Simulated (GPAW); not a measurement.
GeH$_{3}$F: property calculation

System: GeH$_{3}$F, SMILES [F][GeH3].
Method: PBEsol/real-space grid, dispersion D3(BJ), scalar-relativistic datasets (GPAW 26.7.0).

The geometry comes from this level: UFF from SMILES.

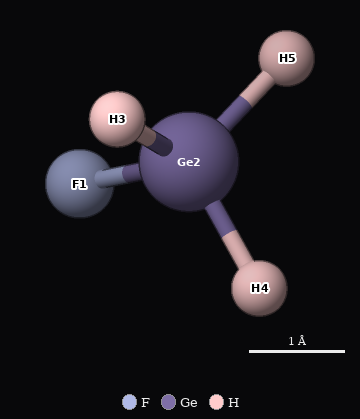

*The structure as given in the input (ball-and-stick view, seen at a tilt; atoms are numbered from 1 in the order of the input). Sticks mark near contacts.*

Bond lengths as drawn: F–Ge 1.76 Å and Ge–H 1.55 Å.

### Input file (sp.py)
```python
from ase import Atoms
from ase.calculators.mixing import SumCalculator
from ase.io import write
from dftd3.ase import DFTD3
from gpaw import GPAW, setup_paths
from gpaw.atom.configurations import parameters
from gpaw.atom.generator import Generator
from rdkit import Chem
from rdkit.Chem import AllChem

rd = Chem.AddHs(Chem.MolFromSmiles('[F][GeH3]'))
AllChem.EmbedMolecule(rd, randomSeed=197)
AllChem.UFFOptimizeMolecule(rd)
atoms = Atoms([a.GetSymbol() for a in rd.GetAtoms()], positions=rd.GetConformer().GetPositions())
write('start.xyz', atoms)
atoms.set_cell([12.0, 12.0, 12.0])
atoms.center()

for symbol in ['F', 'Ge', 'H']:
    Generator(symbol, xcname='PBEsol', scalarrel=True, nofiles=True, txt=None).run(**parameters[symbol])
setup_paths.insert(0, '.')

dft = GPAW(mode='fd',
           h=0.13,
           convergence={'density': 0.01, 'eigenstates': 0.0001, 'energy': 0.01},
           occupations={'name': 'marzari-vanderbilt', 'width': 0.05},
           maxiter=80,
           xc='PBEsol',
           txt='-')
atoms.calc = SumCalculator([DFTD3(method='PBEsol', damping='d3bj'), dft])

energy = atoms.get_potential_energy()
print(f'Energy                  {energy:.5f} eV')
forces = atoms.get_forces()
print('Forces (eV/Ang)')
for symbol, f in zip(atoms.symbols, forces):
    print(f'{symbol:2} {f[0]:9.4f} {f[1]:9.4f} {f[2]:9.4f}')
homo, lumo = dft.get_homo_lumo()
print(f'HOMO = {homo:.3f} eV')
print(f'LUMO                    {lumo:.3f} eV')
print(f'Gap = {lumo - homo:.3f} eV')
```

Hardware: 1 thread of Arm Neoverse V1, 24 GiB of memory available, shared host.

Launch command:
```bash
python sp.py > sp.log
```

### What the program printed
```
__  _  _
 | _ |_)|_||  |
 |__||  | ||/\| - 26.7.0

units:  Angstrom and eV
cores:  1
OpenMP: False

Versions:
  Python: 3.12.14
  ASE:    3.29.0
  Numpy:  2.5.5
  Scipy:  1.18.1
  Libxc:  7.0.0

        _gpaw.cpython-312-aarch64-linux-gnu.so

Input parameters:
  mode=FD(),
  convergence={'density': 0.01, 'eigenstates': 0.0001, 'energy': 0.01},
  h=0.13,
  maxiter=80,
  occupations=Occupations(name='marzari-vanderbilt', width=0.05),
  xc=XC(name='PBEsol')

Diagonalizing LCAO Hamiltonian
Converting LCAO to fd mode
        .----------------------------.
       /|                            |
      / |                            |
     /  |                            |
    /   |                            |
   /    |                            |
  /     |                            |
 *      |                            |
 |      |                            |
 |      |        H                   |
 |      |                            |
 |      |         Ge  F              |
 |      |          H                 |
 |      |      H                     |
 |      |                            |
 |      .----------------------------.
 |     /                            /
 |    /                            /
 |   /                            /
 |  /                            /
 | /                            /
 |/                            /
 *----------------------------*

Atoms  # Å, Bohr magnetons
|   | symbol |        x |        y |        z |    initial magnetic moments |
|---|--------|----------|----------|----------|-----------------------------|
| 0 |      F | 7.235149 | 5.401545 | 6.038120 | ( 0.0000,  0.0000,  0.0000) |
| 1 |     Ge | 5.585340 | 5.945325 | 5.781119 | ( 0.0000,  0.0000,  0.0000) |
| 2 |      H | 5.589486 | 7.189551 | 4.856576 | ( 0.0000,  0.0000,  0.0000) |
| 3 |      H | 4.764851 | 4.810449 | 5.116473 | ( 0.0000,  0.0000,  0.0000) |
| 4 |      H | 4.945337 | 6.316026 | 7.143424 | ( 0.0000,  0.0000,  0.0000) |

Unit cell  # Å
| periodic |         x |         y |         z |   lengths |    angles |
|----------|-----------|-----------|-----------|-----------|-----------|
|       no | 12.000000 |  0.000000 |  0.000000 | 12.000000 | 90.000000 |
|       no |  0.000000 | 12.000000 |  0.000000 | 12.000000 | 90.000000 |
|       no |  0.000000 |  0.000000 | 12.000000 | 12.000000 | 90.000000 |

Number of symmetries: 1
Symmetry operations  # r_c * U_cc + t_c -> r_c
|   | kind |            matrix            |
|---|------|------------------------------|
| 0 |  E   |  1, 0, 0,  0, 1, 0,  0, 0, 1 |

BZ-sampling:
  Number of BZ points: 1
  Number of IBZ points: 1

  Monkhorst-Pack size: [1, 1, 1]
  Monkhorst-Pack shift: [0, 0, 0]

K-points  # in reciprocal-cell coordinates
|   |                                coordinates |     weight |
|---|--------------------------------------------|------------|
| 0 | (  0.00000000,   0.00000000,   0.00000000) | 1.00000000 |

Uniform wave function grid shape: (np.int64(91), np.int64(91), np.int64(91))
Spin-components: 1 (collinear spins)
Bands:           11
Projectors:      19
Spin-degeneracy: 2
Datatype:        float64

  Storage: CPU
  Wave functions: 66_314_248 bytes (66_314_248 per core)

Parallelization:
  kpt:    1
  domain: 1
  band:   1

Density:
  Valence electrons: 14.0
  Components: 1
  Grid points: [92 92 92]
  Charge: 0.0  # |e|

Potential:
  Grid points: [92 92 92]

species:
  F:
    name:    Fluorine
    Z:       9.0
    valence: 7
    core:    2
    charge:  0.0  # [|e|]
    file:    F.PBEsol
    compensation charges:
      type: gauss
      rc: 0.20  # [Å]
      lmax: 2
    cutoffs:
      filter: 1.14  # [Å]
      core: 0.74  # [Å]
    projectors
    | kind |    occ | energy [eV] | rcut [Å] |
    |------|--------|-------------|----------|
    |   2s |  2.000 |     -29.719 |    0.635 |
    |   2p |  5.000 |     -11.050 |    0.635 |
    |    s |        |      -2.507 |    0.635 |
    |    p |        |      16.162 |    0.635 |
    |    d |        |       0.000 |    0.635 |

    Using partial waves for F as LCAO basis

  Ge:
    name:    Germanium
    Z:       32.0
    valence: 4
    core:    28
    charge:  0.0  # [|e|]
    file:    Ge.PBEsol
    compensation charges:
      type: gauss
      rc: 0.32  # [Å]
      lmax: 2
    cutoffs:
      filter: 1.77  # [Å]
      core: 3.42  # [Å]
    projectors
    | kind |    occ | energy [eV] | rcut [Å] |
    |------|--------|-------------|----------|
    |   4s |  2.000 |     -11.738 |    1.005 |
    |   4p |  2.000 |      -3.898 |    1.005 |
    |    s |        |      15.473 |    1.005 |
    |    p |        |      23.314 |    1.005 |
    |    d |        |       0.000 |    1.005 |

    Using partial waves for Ge as LCAO basis

  H:
    name:    Hydrogen
    Z:       1.0
    valence: 1
    core:    0
    charge:  0.0  # [|e|]
    file:    H.PBEsol
    compensation charges:
      type: gauss
      rc: 0.15  # [Å]
      lmax: 2
    cutoffs:
      filter: 0.85  # [Å]
      core: 0.53  # [Å]
    projectors
    | kind |    occ | energy [eV] | rcut [Å] |
    |------|--------|-------------|----------|
    |   1s |  1.000 |      -6.334 |    0.476 |
    |    s |        |      20.878 |    0.476 |
    |    p |        |       0.000 |    0.476 |

    Using partial waves for H as LCAO basis

Reference energy: -59798.506321  # eV

eigensolver:
  PPCG
  Converge bands: occupied
  niter=2

density mixing:
  MSR1-Mixer
  Pratt-step length: 0.05
  Maximum mixing coefficient: 0.75
  Old densities: 10
  SVD Regularization: 0.005
  Good broyden scale: 1.0
  Trust region scale: 1.0
  Backstep threshold: 4.0
  History deletion threshold: 6.0
  Fourier metric: weight=20.0, sigma=0.015

occupation numbers:
  Marzari-Vanderbilt:
    width: 0.0500  # eV

FastPoissonSolver using
    Stencil: 6*3+1=19 point O(h^6) finite-difference Laplacian
    FFT axes: []
    FST axes: [np.int64(0), np.int64(1), np.int64(2)]

xc functional:
  name: PBEsol with 2 nearest neighbor stencil
interpolation: tri-quintic # 5. degree polynomial

Initialization done in: 5.828 s

convergence criteria:
- Maximum integral of absolute [dens]ity change: 0.01 electrons / valence electron
- Maximum integral of absolute [eigenst]ate change: 0.0001 eV^2 / valence electron
- Maximum [total energy] change in last 3 cyles: 0.01 eV / valence electron
maximum number of iterations: 80

SCF iterations
|iter     |     time |      energy | eigst |  dens |
|---------|----------|-------------|-------|-------|
|iter:   1| 00:00:07 |  -20.559008 | +1.25 |       |
|iter:   2| 00:00:11 |  -20.397890 | +0.17 | -0.73 |
|iter:   3| 00:00:15 |  -19.400583 | +0.48 | -0.76 |
|iter:   4| 00:00:19 |  -19.370271 | -0.09 | -1.26 |
|iter:   5| 00:00:23 |  -19.364682c| -1.06 | -1.76 |
|iter:   6| 00:00:26 |  -19.366448c| -1.74 | -2.17c|
|iter:   7| 00:00:30 |  -19.366633c| -2.55 | -2.76c|
|iter:   8| 00:00:34 |  -19.366665c| -3.18 | -3.22c|
|iter:   9| 00:00:38 |  -19.366672c| -3.89 | -3.79c|
|iter:  10| 00:00:42 |  -19.366674c| -4.48c| -4.19c|

Converged in 10 steps
SCF loop duration: 36.259 s (3.626 s/step)
Energy contributions relative to reference atoms: (reference = -59798.506321)

Energy contributions:
  Kinetic:          29.083230
  Coulomb:         -30.507607
  Zero:              0.034677
  External:          0.000000
  Xc:              -17.976973
  Entropy:           0.000000
  Spinorbit:         0.000000
  ----------------------------
  Free energy:     -19.366674
  Extrapolated:    -19.366674

dipole moment: (-0.394814, 0.129998, -0.061547)  # |e|*Ang

Fermi level: -5.609
Eigenvalues  # (at kpt = [0.000, 0.000, 0.000])
| band index |      eig [eV] | occ [0-2] |
|------------|---------------|-----------|
|          0 |       -28.404 |     2.000 |
|          1 |       -14.453 |     2.000 |
|          2 |       -10.428 |     2.000 |
|          3 |        -9.826 |     2.000 |
|          4 |        -9.826 |     2.000 |
|          5 |        -8.135 |     2.000 |
|          6 |        -8.135 |     2.000 |
|          7 |        -1.494 |     0.000 |
|          8 |        -0.651 |     0.000 |
|          9 |         0.359 |     0.000 |
|         10 |         0.374 |     0.000 |

Gap: 6.641 eV
Transition (v -> c):
  (s=0, k=0, n=6, [0.00, 0.00, 0.00]) -> (s=0, k=0, n=7, [0.00, 0.00, 0.00])
No difference between direct/indirect transitions
vacuum-level: 0.000  # V
Energy                  -19.38461 eV

Forces  # eV/Ang
|        x |        y |        z |
|----------|----------|----------|
| -0.01873 | -0.01961 |  0.01944 |  # F    0
| -0.68596 |  0.22564 | -0.10769 |  # Ge   1
|  0.24312 | -0.06658 |  0.02253 |  # H    2
|  0.22501 | -0.09460 |  0.02872 |  # H    3
|  0.23189 | -0.07038 |  0.05638 |  # H    4

Force computation time: 0.155  # s
Forces (eV/Ang)
F    -0.0190   -0.0195    0.0194
Ge   -0.6857    0.2256   -0.1077
H     0.2431   -0.0665    0.0225
H     0.2250   -0.0947    0.0287
H     0.2319   -0.0704    0.0565
HOMO = -8.135 eV
LUMO                    -1.494 eV
Gap = 6.641 eV
```

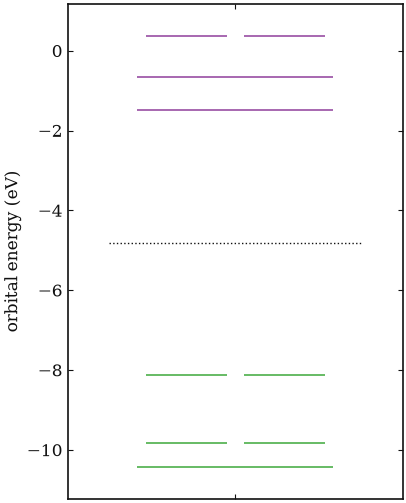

*Orbital energies near the frontier; the dotted line parts filled from empty levels, and levels within 0.02 eV of each other stand side by side.*

Highest filled −8.13 eV, lowest empty −1.49 eV, 6.64 eV apart.

### Key numbers

| quantity | value |
| --- | --- |
| outcome | converged |
| energy relative to the program's reference atoms | −19.3846 eV |
| dispersion energy | −0.000659 hartree |
| largest force | 0.730 eV/Å |
| HOMO | −8.13 eV |
| LUMO | −1.49 eV |
| dipole moment | 2.02 D |
| wall time | 44 s |
| peak memory | 1.5 GiB |

### Remarks

Settings chosen away from the usual ones: h set to 0.13 (from 0.2); smear set to marzari-vanderbilt; width set to 0.05; conv set to {"density": 0.01, "eigenstates": 0.0001, "energy": 0.01}. Further notes kept with the run: datasets made with stock radii, not tested.
